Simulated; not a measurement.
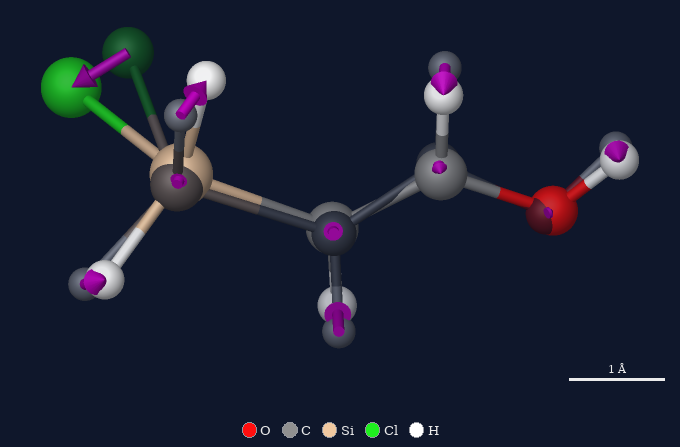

This is a relaxation of C2H5ClOSi. The starting structure is drawn faded, the final one solid; purple arrows show the displacements, at their true length. The two geometries are superimposed by the best rigid fit.

The picture is a ball-and-stick view, seen at a tilt.

The run was meant to prepare an end point of a later path (hydrogen shift) calculation, from a guessed geometry; whether the relaxed structure still is that end point isn't judged here.

Theory: RKS CAM-B3LYP-D4/def2-SVP. Settings: no spin polarisation; force threshold 0.02 eV/Å; at most 50 steps.

Question: Describe the change and its energy.

Answer: The largest moves after the best rigid fit, 0.71 Å, are those of Cl and H atoms. By element the largest moves are Cl 0.71 Å, H 0.71 Å, C 0.21 Å, Si 0.17 Å, O 0.08 Å. Among the contacts that change: H–O 1.010 → 0.963 Å, H–Si 1.449 → 1.484 Å, C–O 1.310 → 1.343 Å, Cl–Si 2.107 → 2.080 Å. Bond angles that change, for instance: C–Si–Cl 100.3° → 111.6°, Si–C–H 113.6° → 121.5°, H–Si–H 116.7° → 110.2°. Among other motions, groups turn about C–Si by about 45°. The energy falls by 8.60 kcal/mol in 15 geometry steps. The largest force component goes from 3.1 to 0.0034 eV/Å. The run took 59 s on 2 threads of Arm Neoverse V1, with other jobs on the host, peak memory 0.27 GiB.
